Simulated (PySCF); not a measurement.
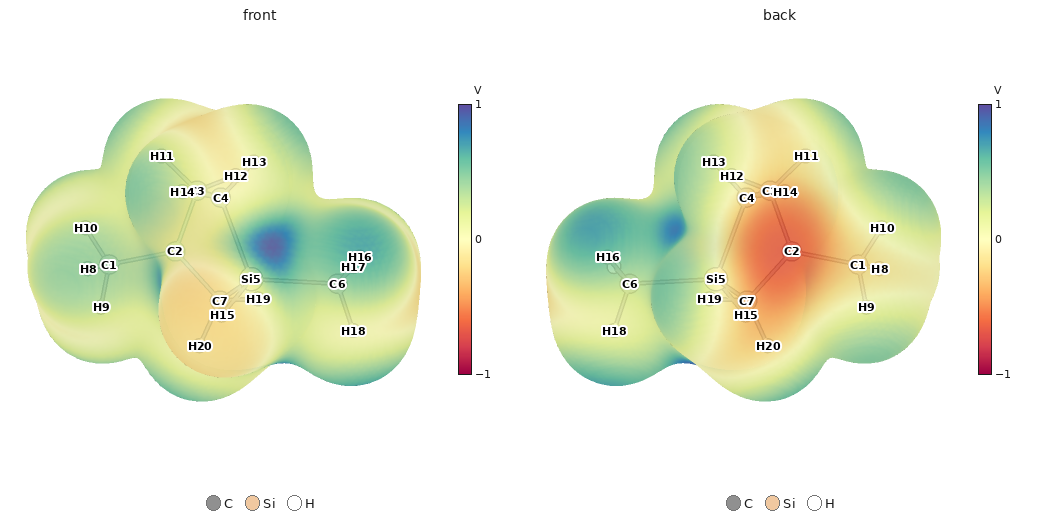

The picture shows: C6H13Si (doublet). The molecular electrostatic potential painted on the density surface at 0.002 e/bohr³, seen from the front and from behind; the colour scale runs from red (negative) to blue (positive).

Geometry: GFN2-xTB.

Method: UKS B3LYP, pcH-1 on C H Si, non-relativistic, mean-field spin-orbit, GIAO (PySCF).

```xyz
20

C    -2.5622   -0.6751    0.1948
C    -1.2715   -0.3458   -0.4591
C    -0.8888    1.0718   -0.7067
C     0.1964    1.4641    0.3295
Si    1.1481   -0.1565    0.6752
C     2.9090   -0.1725   -0.0348
C    -0.0989   -1.2352   -0.3329
H    -2.5532   -0.4111    1.2612
H    -2.7750   -1.7409    0.1242
H    -3.3810   -0.1221   -0.2660
H    -1.7489    1.7411   -0.6545
H    -0.4496    1.1686   -1.7062
H     0.8055    2.2891   -0.0382
H    -0.2942    1.8163    1.2371
H     1.1454   -0.5207    2.0998
H     2.9198    0.0996   -1.0862
H     3.5450    0.5293    0.4949
H     3.3580   -1.1559    0.0579
H     0.3457   -1.4425   -1.3112
H    -0.3548   -2.1910    0.1180
```

**Describe the electrostatic potential map.**

The most negative region (about −0.6 V, or −14 kcal/mol for a unit charge) lies over C2, the most positive (about +0.9 V, or +21 kcal/mol for a unit charge) over Si5.

Cost: the PySCF run behind this (20 atoms in its input) took 87 s of wall time on one thread of Arm Neoverse V2, with a peak memory of 0.97 GiB. The host was shared with other jobs.
